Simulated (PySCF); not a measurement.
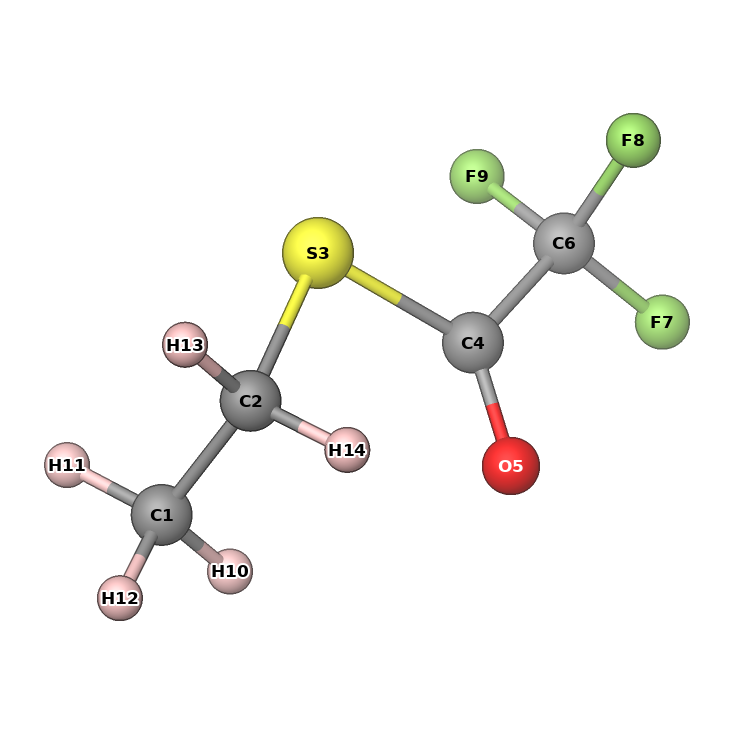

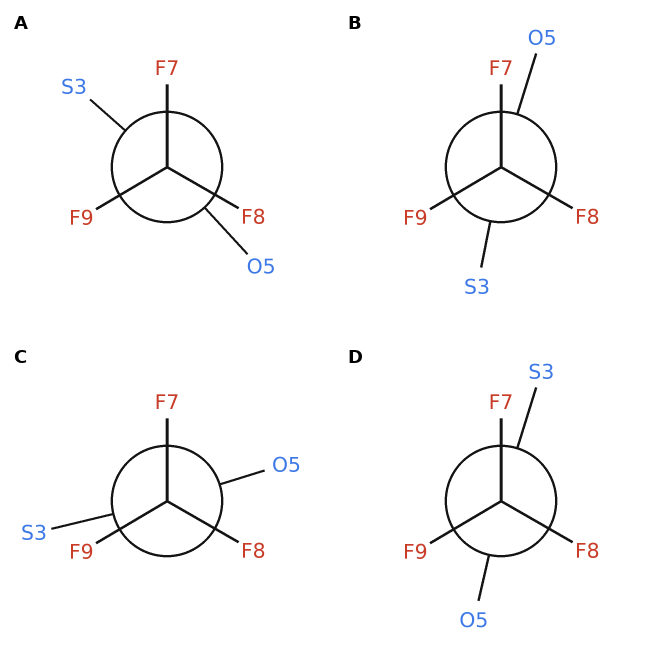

Atoms fade into the background with distance from the viewer. Bonds that would overlap in a projection are set slightly apart. The computed structure is the end point of a PBE0-D3(BJ)/def2-SVP optimisation. No frequency run is at hand to confirm it as a minimum.

Question: Which Newman projection shows the view along C6–C4, with C6 in front?

Answer: B. The torsion angle F7–C6–C4–S3 is −169°, antiperiplanar (anti).

Timing: the PBE0-D3(BJ)/def2-SVP geometry optimisation behind this (14 atoms in its input) took 63 s of wall time on one thread (processor not recorded).
